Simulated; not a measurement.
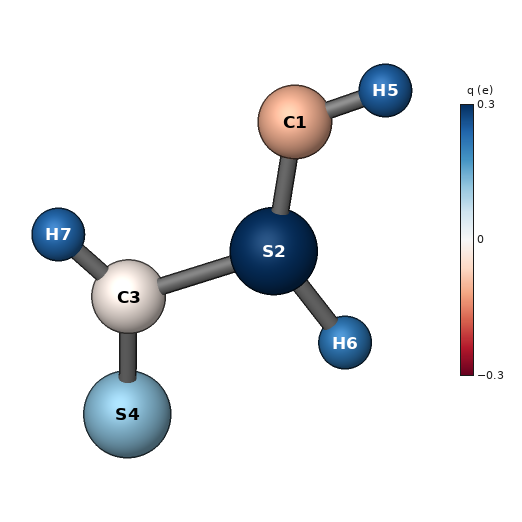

Atoms are coloured by their Mulliken charges. Charge +1, singlet. The computed structure is the end point of a PBE0-D4/def2-TZVP optimisation. No frequency run is at hand to confirm it as a minimum. Properties computed with RKS PBE0-D4/def2-TZVP.

> Which atom carries the highest charge (most positive or least negative)?

S2 (0.30 e).

> And the lowest?

C1 (−0.11 e).

List the Mulliken charges.

```json
{"atom": "C1", "value (e)": "−0.11"}
{"atom": "S2", "value (e)": "0.30"}
{"atom": "C3", "value (e)": "−0.02"}
{"atom": "S4", "value (e)": "0.12"}
{"atom": "H5", "value (e)": "0.25"}
{"atom": "H6", "value (e)": "0.22"}
{"atom": "H7", "value (e)": "0.24"}
```

Mulliken values depend strongly on the basis set and can even reverse the polarity of a bond.

Cost: the PBE0-D4/def2-TZVP run behind this (7 atoms in its input) took 49 s (wall time) on 2 threads of Arm Neoverse V2. The host was shared, and the program was a development build.
